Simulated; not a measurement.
**Na: single-point calculation**

- system: Na (1 atom in the cell)
- method: DFT, PBE, all-electron LAPW, scalar-relativistic, no spin polarisation

Its volume is 1.05 times that of the source entry. It belongs to a series of runs on one base structure; here: volume scaled by 1.05. Figures and captions count atoms from 1; the log counts them from 0 in places.

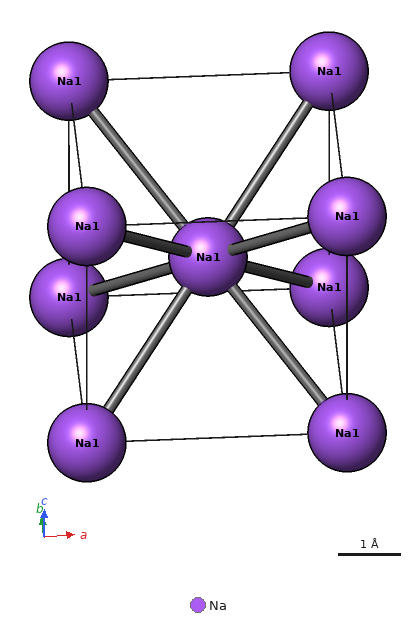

Figure 1. The structure as given in the input (ball-and-stick view of the cell 2 times as large as that of the calculation, set on its symmetry axes, seen at an oblique angle; atoms are numbered from 1 in the order of the input).

Input:
```yaml
crystal:
  lattice:
    - [-2.1327375203, 2.1327375203, 2.1327375203]
    - [2.1327375203, -2.1327375203, 2.1327375203]
    - [2.1327375203, 2.1327375203, -2.1327375203]
  atoms:
    - { symbol: Na, position: [0.0, 0.0, 0.0] }
kpoints:
  mp_grid: { grid: [13, 13, 13] }
scf:
  occupations: { method: fermi_dirac, width: 0.08 }
hamiltonian:
  xc: pbe
  pseudopotentials: { kind: all_electron, lapw: { basis_error: 0.0005 } }
output:
  forces: true
  stress: true
  eigenvalues: true
```

Hardware: 1 thread of Arm Neoverse V2, 24 GiB of memory available, shared host.

Run as:
```bash
dft run input.yaml --threads 1 --pin off --max-ram 2048MiB --backend cpu --events-out ev --progress --plain --runs-dir out
```

Output:
```
LAPW: plane waves up to 4.715 Å⁻¹, error target 5.0e-4 eV per atom; small_component_spin mean_spin; Na in spheres of 1.847 Å, 9 of its electrons in bands, Dirac shells [] (how accurate: hamiltonian.pseudopotentials.lapw.basis_error, Limitations)
Engine: dft, aarch64-unknown-linux-gnu
Pseudopotentials: kind: all_electron
Pseudopotential: Na, LAPW, valence charge 9, lapw/all_electron/scalar/gaussian/Na, Koelling and Harmon's equation, gaussian nucleus
Functional definition: PBE
  parameter kappa = 0.804
  parameter beta = 0.06672455060314922
  exchange = pbe_x(kappa = kappa, mu = beta*pi^2/3)
  correlation = pbe_c(beta = beta)
Crystal: 1 atoms, lattice volume = 38.804 Å³
Basis set: ecut = 84.7104810804 eV, 79 PW (Γ), exchange–correlation at level 2
Bands: 9, of which v1, the nominal top of the filled ones, is band 5 counted from 1 (4 counted from 0)
Symmetry: 48 space group operations
Space group: Im-3m (ITA 229), of the structure as read, at distance tolerance 3.4e-5 Å
k-points: 84 of 2197
Non-local potential: Na, projectors of the file, none
Initial density: superposition of atomic densities (chi_scale 0.1, normalization cell)
Initial wavefunctions: plane waves of lowest kinetic energy (no species holds an atomic orbital)
Functional: x = pbe(κ = 0.804, μ = 0.2195149727645171), c = pbe(β = 0.06672455060314922)
iter 1 solved again at ethr=2.24e-5 eV; its pass at ethr=1.00e-1 eV (dr2=2.02e-3 eV) is discarded
SCF iter   1: F=—  HF=-4420.076159 eV  |F-HF|=—  |Δ(HF+E_count)|=         —  Δρ=2.00e-3  dr2=2.02e-3  ethr=2.24e-5  ⟨swp⟩=3.9  Hψ=6218  notcnv=0
preconditioner: auto → Kerker (q_TF=auto, 2.139 Å⁻¹)  [metal: Δε(μ)=0.092 eV  Ē_g=7.661 eV  σ=0.080 eV  W_gap=0.28  n_scr=12 (ndim 8)  ℏωp=6.0 eV  f_vac=0.000  D(μ)=0.53/eV (n_scr^D=0)]
SCF iter   2: F=—  HF=-4420.075533 eV  |F-HF|=—  |Δ(HF+E_count)|=   6.27e-4  Δρ=1.36e-3  dr2=1.05e-3  ethr=2.24e-5  ⟨swp⟩=2.0  Hψ=2196  notcnv=0
SCF iter   3: F=—  HF=-4420.075711 eV  |F-HF|=—  |Δ(HF+E_count)|=   1.78e-4  Δρ=5.48e-4  dr2=2.14e-4  ethr=1.17e-5  ⟨swp⟩=2.0  Hψ=2196  notcnv=0
SCF iter   4: F=—  HF=-4420.075716 eV  |F-HF|=—  |Δ(HF+E_count)|=   5.34e-6  Δρ=3.24e-4  dr2=8.01e-5  ethr=2.37e-6  ⟨swp⟩=2.0  Hψ=2197  notcnv=0
iter 5 solved again at ethr=1.34e-8 eV; its pass at ethr=8.90e-7 eV (dr2=1.21e-6 eV) is discarded
SCF iter   5: F=—  HF=-4420.075769 eV  |F-HF|=—  |Δ(HF+E_count)|=   5.31e-5  Δρ=4.33e-5  dr2=1.21e-6  ethr=1.34e-8  ⟨swp⟩=2.0  Hψ=3716  notcnv=0
SCF iter   6: F=-4420.075769 eV  HF=-4420.075769 eV  |F-HF|=2.06e-8  |Δ(HF+E_count)|=   1.24e-7  Δρ=1.04e-5  dr2=4.23e-8  ethr=1.34e-8  ⟨swp⟩=2.0  Hψ=2197  notcnv=0
SCF 1 converged in 6 iterations: F = -4420.075769 eV  dr2 = 4.23e-8
SCF converged after 6 iterations
Free energy (F): -4420.075769 eV
Harris-Foulkes:  -4420.075769 eV  (|F-HF|=2.06e-8)
Internal energy: -4420.064895 eV  (E = F + TS)
E sigma→0 (E₀):  -4420.070332 eV
Entropy (-TS):   -0.010874 eV (-10.874 meV/atom)
Fermi energy:    1.430571 eV
--- Per-component energies (eV) ---
  E_band       = -244.361664
  E_kinetic    = 4422.764742
  E_xc         = -390.618522
  E_electrostatic = -8452.211115  (all electrons and nuclei)
  E_smearing   = -0.010874  (= −TS)
  E_closure    = 0.000000  (closes the sum)
  E_atoms      = -4418.770368  (free atoms, spherical and without spin; not in F)
  Σ components = -4420.075769   (vs F -4420.075769, Δ=0.00e0)
  Basis errors (estimates in eV, not in F): energy 1.4e-4 per atom: plane waves 1.3e-4 (7.1e-5 summed), levels above the bands 3.7e-43, relativity 6.6e-9, radial functions 1.3e-6, core shells 1.0e-17; eigenvalues (radial functions only) 1.7e-4; not estimated: angular momenta, meshes, grids; target (lapw.basis_error) 5.0e-4; muffin-tin radii Na 1.847 Å
--- Forces (eV/Å), atoms counted from 1 ---
  atom   1  Na     0.00000000    -0.00000000    -0.00000000
  max |Σ_I F_I| component: 2.57e-34 eV/Å
--- Stress (GPa, compression-positive) ---
       -0.326768      -0.000000      -0.000000
       -0.000000      -0.326768       0.000000
       -0.000000       0.000000      -0.326768
  P = ⅓ Tr σ = -0.3268 GPa (-3.268 kbar)
--- Band table (eV; the first three rows and the last of 84) ---
  k-point 0: bands = ["-51.6266", "-23.5331", "-23.5331", "-23.5331", "-1.7714", "12.8469", "12.8469", "12.8469", "13.8211"]
  k-point 1: bands = ["-51.6265", "-23.5348", "-23.5336", "-23.5330", "-1.6705", "11.5377", "12.2231", "12.4323", "13.0290"]
  k-point 2: bands = ["-51.6262", "-23.5396", "-23.5353", "-23.5330", "-1.3691", "9.5743", "11.3437", "11.7662", "12.1677"]
  k-point 83: bands = ["-51.6237", "-23.5550", "-23.5547", "-23.5547", "4.9982", "5.9036", "6.1944", "6.1944", "6.8838"]
```

Summary:

- outcome: converged
- space group (tolerance 0.01 Å): Im-3m (229)
- electrons in bands (core shells apart): 9
- free energy: −4420.0758 eV
- Fermi energy: 1.431 eV
- pressure: −0.33 GPa
- largest force (length of the vector): under 0.001 eV/Å
- wall time: 1.9 s
- peak memory: 0.2 GiB
